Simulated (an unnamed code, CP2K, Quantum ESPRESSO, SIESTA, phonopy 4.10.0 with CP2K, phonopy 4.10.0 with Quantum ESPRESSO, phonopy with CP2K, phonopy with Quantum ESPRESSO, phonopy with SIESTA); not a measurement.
## As (P-3m1): zone-centre modes from displaced atoms

Is this structure of As (P-3m1) stable at the zone centre, and do the programs agree?

Method: DFT LDA, scalar-relativistic, plane waves, JTH PAW pseudopotentials (first level), in Quantum ESPRESSO 7.5.

### 1. The structure

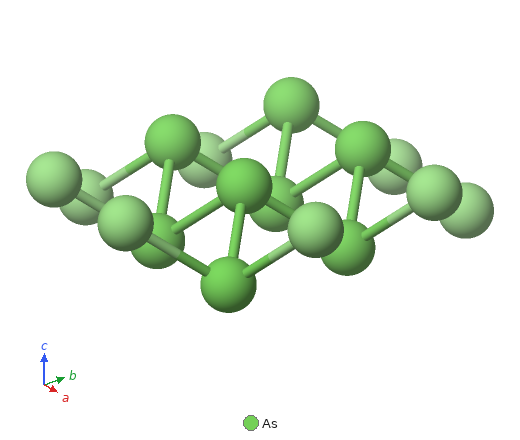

Start, viewed slightly off an axis; arsenic green. 2×2×1 cells are drawn. Some periodic images of atoms are drawn too.

The cell holds 2 atoms: 2 As. Cell: a = 3.610 Å, b = 3.610 Å, c = 20.000 Å, α = 90.0°, β = 90.0°, γ = 120.0°. Vacuum lies along c.

### 2. A first look

A cheap run with smearing and empty bands tells whether the crystal has a gap, which sets the smearing width and the k meshes later on.

This step: DFT LDA, scalar-relativistic, plane waves, PAW (unnamed code).

The input, input.yaml:

```yaml
crystal:
  lattice:
    - [3.61, 0.0, 0.0]
    - [-1.805, 3.12635, 0.0]
    - [0.0, 0.0, 20.0]
  atoms:
    - { symbol: As, position: [0.333333, 0.666667, 0.53475] }
    - { symbol: As, position: [0.666667, 0.333333, 0.46525] }
kpoints:
  mp_grid: { grid: [6, 6, 1] }
hamiltonian:
  xc: lda
scf:
  occupations: { method: gaussian, width: 0.1 }
output:
  forces: true
  stress: true
  eigenvalues: true
```

The run is started by

```
$ dft run input.yaml --threads 2 --pin off --max-ram 5120MiB --backend cpu --events-out ev --progress --plain --runs-dir out
```

Numbers of over 12 decimals in the logs are rounded to 6 here.

Log:

```text
Warning: the atoms were moved onto the symmetric positions of the space group found under crystal.symmetry.tolerance 1.0e-5 (fractional; no operation is sought that the atoms, as they stand in a round, miss by more than twice it, and no atom is moved by as much as it), and the run uses the moved positions. Before a round's move an operation carried an atom to 3.61e-6 Å from where it should land, the largest such dist [...]
Engine: dft, aarch64-unknown-linux-gnu
Pseudopotentials: kind: paw
Pseudopotential: As, paw, valence charge 15, recommended cutoff 420 eV (normal), As.paw
Functional definition: SPW92
  exchange = slater_x
  correlation = pw_c
Crystal: 2 atoms, lattice volume = 225.722 Å³
Basis set: ecut = 420 eV, 4363 PW (Γ)
Bands: 19, of which v1, the nominal top of the filled ones, is band 15 counted from 1 (14 counted from 0)
Symmetry: 12 space group operations
[...]
E_ewald      = 5764.368279
  E_core_change = 4.150460  (= ΣΔE_core)
  E_smearing   = -0.000000  (= −TS)
  E_closure    = -0.000000  (closes the sum)
  Σ components = -9546.966823   (vs F -9546.966823, Δ=0.00e0)
--- Forces (eV/Å), atoms counted from 1 ---
  atom   1  As    -0.00000000    -0.00000000    -0.46993659
  atom   2  As     0.00000000     0.00000000     0.46993659
  max |Σ_I F_I| component: 1.16e-18 eV/Å
--- Stress (GPa, compression-positive) ---
       -0.940526       0.000000       0.000000
        0.000000      -0.940526       0.000000
        0.000000       0.000000      -0.463996
  P = ⅓ Tr σ = -0.7817 GPa (-7.817 kbar)
--- Band table (eV; the first three rows and the last of 7) ---
  k-point 0: bands = [... 11 lower, -9.9483, -3.2593, -2.7208, -2.7208, -0.9213, 0.7479, 0.7479, 2.3194]
  k-point 1: bands = [... 11 lower, -9.9551, -4.9276, -3.3776, -3.1148, -0.5387, 1.2643, 1.3625, 2.7605]
  k-point 2: bands = [... 11 lower, -10.6905, -6.3163, -4.2470, -3.4657, -1.1693, 1.0712, 1.7687, 3.7626]
  k-point 6: bands = [... 11 lower, -12.6910, -7.0575, -4.6869, -4.6869, -0.7576, 1.7911, 1.7911, 5.2930]
[key lines of the parts left out:]
SCF converged after 6 iterations
Free energy (F): -9546.966823 eV
Fermi energy:    -1.948559 eV
```

Run time: 1 s. Hardware: 2 threads of Arm Neoverse V1, shared host; peak memory 0.36 GiB; 1.8 s of CPU time.

Numbers from this step:

```yaml
gap_on_the_k_mesh: 1.552 eV
area_per_atom: 5.643 Å²
```

A gap of 1.6 eV opens on this mesh, so the crystal is taken as an insulator.

### 3. Relaxing the cell, Quantum ESPRESSO LDA

A level has its own equilibrium cell, which is sought here; levels that aren't relaxed below take the first one's cell. Plane waves with JTH PAW potentials: the basis doesn't move with the atoms and converges with the cutoff.

This step: DFT LDA, scalar-relativistic, plane waves, JTH PAW pseudopotentials (Quantum ESPRESSO 7.5).

The input, relax.py:

```python
import os
import numpy as np
from ase.io import read, write
from ase.calculators.espresso import Espresso, EspressoProfile
from ase.constraints import FixSymmetry
from ase.optimize import BFGS
from ase.filters import FrechetCellFilter

def calculator(label):
    return Espresso(profile=EspressoProfile(command='mpirun -n 2 pw.x -nk 2', pseudo_dir=os.path.abspath('pseudo')), directory=label,
                    pseudopotentials={'As': 'As.upf'}, kpts=(9, 9, 1),
                    input_data=dict(ecutwfc=40.0, ecutrho=200.0, occupations='smearing', smearing='gaussian', degauss=0.002, conv_thr=1e-10,
                                    mixing_beta=0.7, electron_maxstep=200, tprnfor=True, tstress=True))

atoms = read('POSCAR')
atoms.set_constraint(FixSymmetry(atoms, symprec=1e-3))
atoms.calc = calculator('relax')
opt = BFGS(FrechetCellFilter(atoms, mask=[1, 1, 0, 0, 0, 1]), trajectory='relax.traj')
if not opt.run(fmax=0.002, steps=80):
    raise RuntimeError('relaxation not converged')
print('cell', atoms.cell.cellpar().round(4), 'volume per atom', round(atoms.get_volume() / len(atoms), 4))
```

The input, POSCAR:

```
As
 1.0000000000000000
     3.6099999999999999    0.0000000000000000    0.0000000000000000
    -1.8049999999999999    3.1263500000000000    0.0000000000000000
     0.0000000000000000    0.0000000000000000   20.0000000000000000
 As 
   2
Direct
  0.3333330000000000  0.6666670000000000  0.5347499999999999
  0.6666670000000001  0.3333330000000000  0.4652500000000000
```

The run is started by

```
$ python relax.py
```

Log:

```text
[clock times left out]
Step          Energy          fmax
BFGS:    0    -9545.036323        0.696874
BFGS:    1    -9545.052481        0.547360
BFGS:    2    -9545.071011        0.282294
BFGS:    3    -9545.073172        0.221128
BFGS:    4    -9545.076772        0.001465
cell [  3.5127   3.5127  20.      90.      90.     120.    ] volume per atom 106.859
```

Step by step:

| step | energy less that of the first step (eV) | largest force (eV/Å) | volume (Å³) |
| --- | --- | --- | --- |
| 1 | 0.0000 | 0.4172 | 225.72 |
| 2 | -0.0162 | 0.2111 | 223.49 |
| 3 | -0.0347 | 0.2823 | 217.11 |
| 4 | -0.0368 | 0.2211 | 216.42 |
| 5 | -0.0404 | 0.0015 | 213.72 |

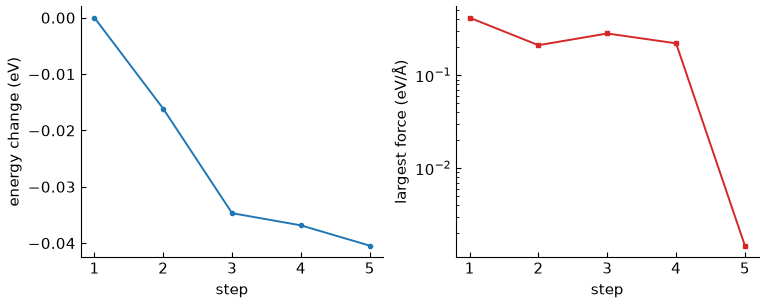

Energy and largest force along the relaxation.

| cell as run | before | after | change |
| --- | --- | --- | --- |
| a (Å) | 3.610 | 3.513 | -2.7 % |
| b (Å) | 3.610 | 3.513 | -2.7 % |

Final coordinates:

```
As
1.0
     3.51269    0.00000    0.00000
    -1.75635    3.04208    0.00000
     0.00000    0.00000   20.00000
As
2
Direct
  0.33333 0.66667 0.53459
  0.66667 0.33333 0.46541
```

Worked out from the results:

```yaml
area_per_atom: 5.343 Å²
```

The free energy falls by 20.2 meV an atom, and the optimiser's largest gradient, the cell's included, ends at 0.001 eV/Å.

### 4. Displaced cells, Quantum ESPRESSO LDA (own cell)

At the zone centre all cells move alike, so single atoms of the unit cell are moved, by 0.03 Å along the few directions that symmetry leaves unlike. In this tall cell the chosen directions point almost along c, so the in-plane shifts are only some thousandths of an Å and the in-plane and shear modes carry more noise.

The input, forces.py:

```python
import os
import numpy as np
from ase.io import read, write
from ase.calculators.espresso import Espresso, EspressoProfile
from glob import glob

def calculator(label):
    return Espresso(profile=EspressoProfile(command='mpirun -n 2 pw.x -nk 2', pseudo_dir=os.path.abspath('pseudo')), directory=label,
                    pseudopotentials={'As': 'As.upf'}, kpts=(9, 9, 1),
                    input_data=dict(ecutwfc=40.0, ecutrho=200.0, occupations='smearing', smearing='gaussian', degauss=0.002, conv_thr=1e-10,
                                    mixing_beta=0.7, electron_maxstep=200, tprnfor=True, tstress=False))

forces = []
for name in sorted(glob('POSCAR-*')):
    atoms = read(name, format='vasp')
    atoms.calc = calculator(name.replace('POSCAR', 'disp'))
    forces.append(atoms.get_forces())
    print(name, 'energy', round(atoms.get_potential_energy(), 6), 'eV  largest force', round(float(abs(forces[-1]).max()), 5), 'eV/A', flush=True)
np.save('forces.npy', np.array(forces))
```

The input, POSCAR:

```
As
 1.0000000000000000
     3.5126938193319424    0.0000000000000000    0.0000000000000000
    -1.7563469096659712    3.0420820832580473    0.0000000000000000
     0.0000000000000000    0.0000000000000000   20.0000000000000000
 As 
   2
Direct
  0.3333333333333334  0.6666666666666666  0.5345889000000000
  0.6666666666666666  0.3333333333333334  0.4654111000000001
```

The input, displace.py:

```python
import phonopy
from phonopy.interface.calculator import read_crystal_structure, write_supercells_with_displacements

cell, info = read_crystal_structure('POSCAR', interface_mode='vasp')
ph = phonopy.Phonopy(cell, supercell_matrix=[1, 1, 1], primitive_matrix='P')
ph.generate_displacements(distance=0.03)
write_supercells_with_displacements('vasp', ph.supercell, ph.supercells_with_displacements)
ph.save('phonopy_disp.yaml')
print(len(ph.supercells_with_displacements), 'displaced supercells of', len(ph.supercell), 'atoms')
```

The run is started by

```
$ python displace.py
$ python forces.py
```

Log:

```text
POSCAR-001 energy -9545.070691 eV  largest force 0.40055 eV/A
POSCAR-002 energy -9545.070632 eV  largest force 0.41108 eV/A
```

The largest force component is 0.41 eV/Å.

### 5. From forces to phonons, Quantum ESPRESSO LDA (own cell)

Forces over shifts give the constants, symmetry fills in the rest, and the drift of the forces is removed so that the acoustic modes vanish at Γ.

The input, phonons.py:

```python
import numpy as np
import phonopy

ph = phonopy.load('phonopy_disp.yaml', produce_fc=False, is_nac=False)
f = np.load('forces.npy')
ph.forces = f - f.mean(axis=1, keepdims=True)
ph.produce_force_constants()
ph.symmetrize_force_constants()
ph.run_qpoints([[0, 0, 0]])
print('THz', np.round(ph.qpoints.frequencies[0], 3))
ph.set_irreps([0, 0, 0], degeneracy_tolerance=0.05)
ph.show_irreps()
```

The run is started by

```
$ python phonons.py
```

Log:

```text
THz [-0.    -0.    -0.     7.417  7.417  9.466]

-------------------------------
  Irreducible representations
-------------------------------
q-point: [0. 0. 0.]
Point group: -3m
Point group at q-point: -3m

Original rotation matrices:

     1         2         3         4         5         6
 --------  --------  --------  --------  --------  --------
  1  0  0  -1  0  0   0 -1  0   0  1  0  -1  1  0   1 -1  0
  0  1  0   0 -1  0   1 -1  0  -1  1  0  -1  0  0   1  0  0
  0  0  1   0  0 -1   0  0  1   0  0 -1   0  0  1   0  0 -1

     7         8         9        10        11        12
 --------  --------  --------  --------  --------  --------
  0  1  0   0 -1  0   1 -1  0  -1  1  0  -1  0  0   1  0  0
  1  0  0  -1  0  0   0 -1  0   0  1  0  -1  1  0   1 -1  0
  0  0 -1   0  0  1   0  0 -1   0  0  1   0  0 -1   0  0  1

Transformation matrix:

 1.000 -0.000  0.000
 0.000  1.000  0.000
 0.000  0.000  1.000

Rotation matrices after transformation matrix:

     E         i        C3        S6        C3        S6
 --------  --------  --------  --------  --------  --------
  1  0  0  -1  0  0   0 -1  0   0  1  0  -1  1  0   1 -1  0
  0  1  0   0 -1  0   1 -1  0  -1  1  0  -1  0  0   1  0  0
  0  0  1   0  0 -1   0  0  1   0  0 -1   0  0  1   0  0 -1

    C2'       sgd       C2'       sgd       C2'       sgd
 --------  --------  --------  --------  --------  --------
  0  1  0   0 -1  0   1 -1  0  -1  1  0  -1  0  0   1  0  0
  1  0  0  -1  0  0   0 -1  0   0  1  0  -1  1  0   1 -1  0
  0  0 -1   0  0  1   0  0 -1   0  0  1   0  0 -1   0  0  1

Character table:

  1 (  -0.000): Not found. Try adjusting tolerance value in IRREPS.
    ( 3,   0.0) ( 3, 180.0) ( 0,   0.0) ( 0,   0.0) ( 0,   0.0) ( 0,   0.0)
    ( 1, 180.0) ( 1,   0.0) ( 1, 180.0) ( 1,   0.0) ( 1, 180.0) ( 1,   0.0)

  4 (   7.417): Eg
    ( 2,   0.0) ( 2,   0.0) ( 1, 180.0) ( 1, 180.0) ( 1, 180.0) ( 1, 180.0)
    ( 0,   0.0) ( 0,   0.0) ( 0,   0.0) ( 0,   0.0) ( 0,   0.0) ( 0,   0.0)

  6 (   9.466): A1g
    ( 1,   0.0) ( 1,   0.0) ( 1,   0.0) ( 1,   0.0) ( 1,   0.0) ( 1,   0.0)
    ( 1,   0.0) ( 1,   0.0) ( 1,   0.0) ( 1,   0.0) ( 1,   0.0) ( 1,   0.0)
```

Numbers from this step:

```yaml
highest_optical_zone_centre_mode_no_lo_to_term: 315.8 cm⁻¹
lowest_optical_zone_centre_mode: 247.4 cm⁻¹
```

No LO-TO term; unit eigenvectors of the mass-weighted matrix. Modes at Γ:

| mode | frequency (cm⁻¹) |
| --- | --- |
| 1 | 0.0 |
| 2 | 0.0 |
| 3 | 0.0 |
| 4 | 247.4 |
| 5 | 247.4 |
| 6 | 315.7 |

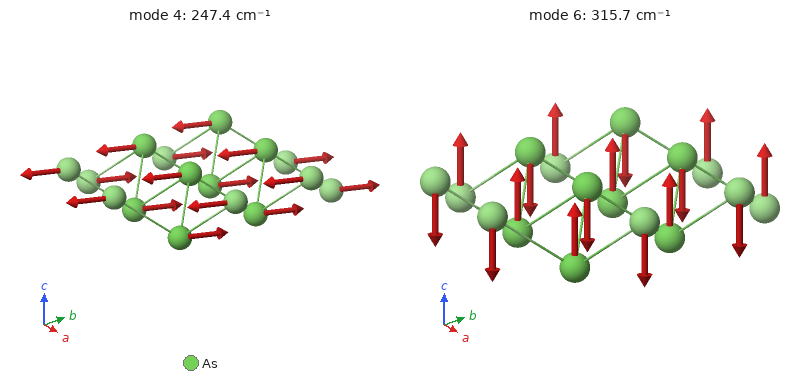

Displacement patterns of modes 4 and 6 at Γ; arrows are exaggerated. 2×2×1 cells are drawn. Some periodic images of atoms are drawn too.

The lowest optical mode at Γ lies at 247 cm⁻¹.

### 6. Relaxing the cell, CP2K LDA DZVP-MOLOPT-SR-GTH

A level has its own equilibrium cell, which is sought here; levels that aren't relaxed below take the first one's cell. Gaussian orbitals (DZVP-MOLOPT-SR-GTH) carry the states and a plane-wave grid the density; both limit the forces.

This step: DFT LDA, Gaussian and plane waves, DZVP-MOLOPT-SR-GTH basis, GTH pseudopotentials (CP2K 2026.2).

The input, relax.py:

```python
import os
import numpy as np
from ase.io import read, write
from ase.units import Rydberg
from ase.calculators.cp2k import CP2K
from ase.constraints import FixSymmetry
from ase.optimize import BFGS
from ase.filters import FrechetCellFilter

INP = '''&FORCE_EVAL
 &DFT
  &XC
   &XC_FUNCTIONAL PADE
   &END
  &END
  &MGRID
   REL_CUTOFF 60
  &END
  &QS
   EPS_DEFAULT 1E-12
  &END
  &KPOINTS
   SCHEME MONKHORST-PACK 9 9 1
   GAMMA_CENTERED T
  &END
  &SCF
   EPS_SCF 2E-8
   SCF_GUESS ATOMIC
   ADDED_MOS 8
   &DIAGONALIZATION
   &END
   &MIXING
    METHOD BROYDEN_MIXING
    ALPHA 0.2
    NBUFFER 10
   &END
   &SMEAR
    METHOD FERMI_DIRAC
    ELECTRONIC_TEMPERATURE 300
   &END
  &END
 &END
&END'''

def calculator(label):
    return CP2K(command='mpirun -n 2 cp2k.psmp -s', label=label, xc=None, basis_set='DZVP-MOLOPT-SR-GTH', basis_set_file='BASIS_MOLOPT',
                potential_file='GTH_POTENTIALS', pseudo_potential='GTH-PADE', cutoff=500 * Rydberg, max_scf=200,
                stress_tensor=True, print_level='MEDIUM', inp=INP)

atoms = read('POSCAR')
atoms.set_constraint(FixSymmetry(atoms, symprec=1e-3))
atoms.calc = calculator('relax')
opt = BFGS(FrechetCellFilter(atoms, mask=[1, 1, 0, 0, 0, 1]), trajectory='relax.traj')
if not opt.run(fmax=0.002, steps=80):
    raise RuntimeError('relaxation not converged')
print('cell', atoms.cell.cellpar().round(4), 'volume per atom', round(atoms.get_volume() / len(atoms), 4))
```

POSCAR is that of step 4.

The run is started by

```
$ python relax.py
```

Log:

```text
[clock times left out]
Step          Energy          fmax
BFGS:    0     -346.363683        0.168767
BFGS:    1     -346.364342        0.096185
BFGS:    2     -346.364656        0.015263
BFGS:    3     -346.364663        0.013383
BFGS:    4     -346.364679        0.001615
cell [  3.5118   3.5118  20.      90.      90.     120.    ] volume per atom 106.803
```

Relaxation path:

| step | energy less that of the first step (eV) | largest force (eV/Å) | volume (Å³) |
| --- | --- | --- | --- |
| 1 | 0.0000 | 0.1688 | 213.72 |
| 2 | -0.0007 | 0.0962 | 213.82 |
| 3 | -0.0010 | 0.0039 | 213.90 |
| 4 | -0.0010 | 0.0015 | 213.85 |
| 5 | -0.0010 | 0.0016 | 213.61 |

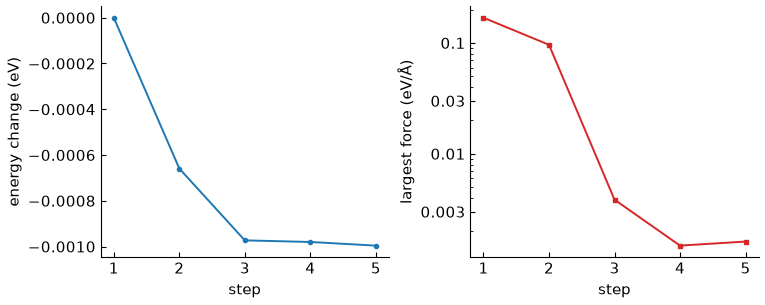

Energy and largest force along the relaxation.

| cell as run | before | after | change |
| --- | --- | --- | --- |
| a (Å) | 3.513 | 3.512 | -0.0 % |
| b (Å) | 3.513 | 3.512 | -0.0 % |

Final coordinates:

```
As
1.0
     3.51177    0.00000    0.00000
    -1.75589    3.04128    0.00000
     0.00000    0.00000   20.00000
As
2
Cartesian
  0.0000 2.0275 10.6979
  1.7559 1.0138 9.3021
```

Worked out from the results:

```yaml
area_per_atom: 5.34 Å²
```

The free energy falls by 0.5 meV an atom, and the optimiser's largest gradient, the cell's included, ends at 0.002 eV/Å.

### 7. Displaced cells, CP2K LDA DZVP-MOLOPT-SR-GTH (own cell)

In this tall cell the chosen directions point almost along c, so the in-plane shifts are only some thousandths of an Å and the in-plane and shear modes carry more noise.

The input, forces.py:

```python
import os
import numpy as np
from ase.io import read, write
from ase.units import Rydberg
from ase.calculators.cp2k import CP2K
from glob import glob

INP = '''&FORCE_EVAL
 &DFT
  &XC
   &XC_FUNCTIONAL PADE
   &END
  &END
  &MGRID
   REL_CUTOFF 60
  &END
  &QS
   EPS_DEFAULT 1E-12
  &END
  &KPOINTS
   SCHEME MONKHORST-PACK 9 9 1
   GAMMA_CENTERED T
  &END
  &SCF
   EPS_SCF 2E-8
   SCF_GUESS ATOMIC
   ADDED_MOS 8
   &DIAGONALIZATION
   &END
   &MIXING
    METHOD BROYDEN_MIXING
    ALPHA 0.2
    NBUFFER 10
   &END
   &SMEAR
    METHOD FERMI_DIRAC
    ELECTRONIC_TEMPERATURE 300
   &END
  &END
 &END
&END'''

def calculator(label):
    return CP2K(command='mpirun -n 2 cp2k.psmp -s', label=label, xc=None, basis_set='DZVP-MOLOPT-SR-GTH', basis_set_file='BASIS_MOLOPT',
                potential_file='GTH_POTENTIALS', pseudo_potential='GTH-PADE', cutoff=500 * Rydberg, max_scf=200,
                stress_tensor=False, print_level='MEDIUM', inp=INP)

forces = []
for name in sorted(glob('POSCAR-*')):
    atoms = read(name, format='vasp')
    atoms.calc = calculator(name.replace('POSCAR', 'disp'))
    forces.append(atoms.get_forces())
    print(name, 'energy', round(atoms.get_potential_energy(), 6), 'eV  largest force', round(float(abs(forces[-1]).max()), 5), 'eV/A', flush=True)
    atoms.calc.close()
np.save('forces.npy', np.array(forces))
```

The input, POSCAR:

```
As
 1.0000000000000000
     3.5117729824922628    0.0000000000000000    0.0000000000000000
    -1.7558864912461314    3.0412846151621449    0.0000000000000000
     0.0000000000000000    0.0000000000000000   20.0000000000000000
 As 
   2
Direct
  0.3333333333333333  0.6666666666666666  0.5348927000000000
  0.6666666666666666  0.3333333333333333  0.4651073000000001
```

displace.py is that of step 4.

The run is started by

```
$ python displace.py
$ python forces.py
```

Log:

```text
POSCAR-001 energy -346.358388 eV  largest force 0.41367 eV/A
POSCAR-002 energy -346.358318 eV  largest force 0.42619 eV/A
```

The largest force component is 0.43 eV/Å.

### 8. From forces to phonons, CP2K LDA DZVP-MOLOPT-SR-GTH (own cell)

phonons.py is that of step 5.

The run is started by

```
$ python phonons.py
```

Log:

```text
THz [-0.    -0.     0.     7.643  7.643  9.629]

-------------------------------
  Irreducible representations
-------------------------------
q-point: [0. 0. 0.]
Point group: -3m
Point group at q-point: -3m

Original rotation matrices:

     1         2         3         4         5         6
 --------  --------  --------  --------  --------  --------
  1  0  0  -1  0  0   0 -1  0   0  1  0  -1  1  0   1 -1  0
  0  1  0   0 -1  0   1 -1  0  -1  1  0  -1  0  0   1  0  0
  0  0  1   0  0 -1   0  0  1   0  0 -1   0  0  1   0  0 -1

     7         8         9        10        11        12
 --------  --------  --------  --------  --------  --------
  0  1  0   0 -1  0   1 -1  0  -1  1  0  -1  0  0   1  0  0
  1  0  0  -1  0  0   0 -1  0   0  1  0  -1  1  0   1 -1  0
  0  0 -1   0  0  1   0  0 -1   0  0  1   0  0 -1   0  0  1

Transformation matrix:

 1.000  0.000  0.000
 0.000  1.000  0.000
 0.000  0.000  1.000

Rotation matrices after transformation matrix:

     E         i        C3        S6        C3        S6
 --------  --------  --------  --------  --------  --------
  1  0  0  -1  0  0   0 -1  0   0  1  0  -1  1  0   1 -1  0
  0  1  0   0 -1  0   1 -1  0  -1  1  0  -1  0  0   1  0  0
  0  0  1   0  0 -1   0  0  1   0  0 -1   0  0  1   0  0 -1

    C2'       sgd       C2'       sgd       C2'       sgd
 --------  --------  --------  --------  --------  --------
  0  1  0   0 -1  0   1 -1  0  -1  1  0  -1  0  0   1  0  0
  1  0  0  -1  0  0   0 -1  0   0  1  0  -1  1  0   1 -1  0
  0  0 -1   0  0  1   0  0 -1   0  0  1   0  0 -1   0  0  1

Character table:

  1 (   0.000): Not found. Try adjusting tolerance value in IRREPS.
    ( 3,   0.0) ( 3, 180.0) ( 0,   0.0) ( 0,   0.0) ( 0,   0.0) ( 0,   0.0)
    ( 1, 180.0) ( 1,   0.0) ( 1, 180.0) ( 1,   0.0) ( 1, 180.0) ( 1,   0.0)

  4 (   7.643): Eg
    ( 2,   0.0) ( 2,   0.0) ( 1, 180.0) ( 1, 180.0) ( 1, 180.0) ( 1, 180.0)
    ( 0,   0.0) ( 0,   0.0) ( 0,   0.0) ( 0,   0.0) ( 0,   0.0) ( 0,   0.0)

  6 (   9.629): A1g
    ( 1,   0.0) ( 1,   0.0) ( 1,   0.0) ( 1,   0.0) ( 1,   0.0) ( 1,   0.0)
    ( 1,   0.0) ( 1,   0.0) ( 1,   0.0) ( 1,   0.0) ( 1,   0.0) ( 1,   0.0)
```

Numbers from this step:

| Quantity | Value |
| --- | --- |
| highest optical zone-centre mode (no LO-TO term) | 321.2 cm⁻¹ |
| lowest optical zone-centre mode | 254.9 cm⁻¹ |

No LO-TO term; unit eigenvectors of the mass-weighted matrix. Modes at Γ:

| mode | frequency (cm⁻¹) |
| --- | --- |
| 1 | 0.0 |
| 2 | 0.0 |
| 3 | 0.0 |
| 4 | 254.9 |
| 5 | 254.9 |
| 6 | 321.2 |

The highest optical mode goes from 316 cm⁻¹ in the first level to 321 cm⁻¹, in a cell 0.1 % smaller, which alone would push it that way.

(Part 1 of 2 ends here.)

[Host names and launcher messages were left out of these logs when they were recorded.]

[Logs are printed without paths, hosts, clocks, repeated set-up lines and the standing remarks that a program may print on its own settings, such as how far it seeks lower states.]

[Hosts, paths, dates, database ids (printed as entryN), source tags and the programs' standing remarks are cut or masked in the printed files.]
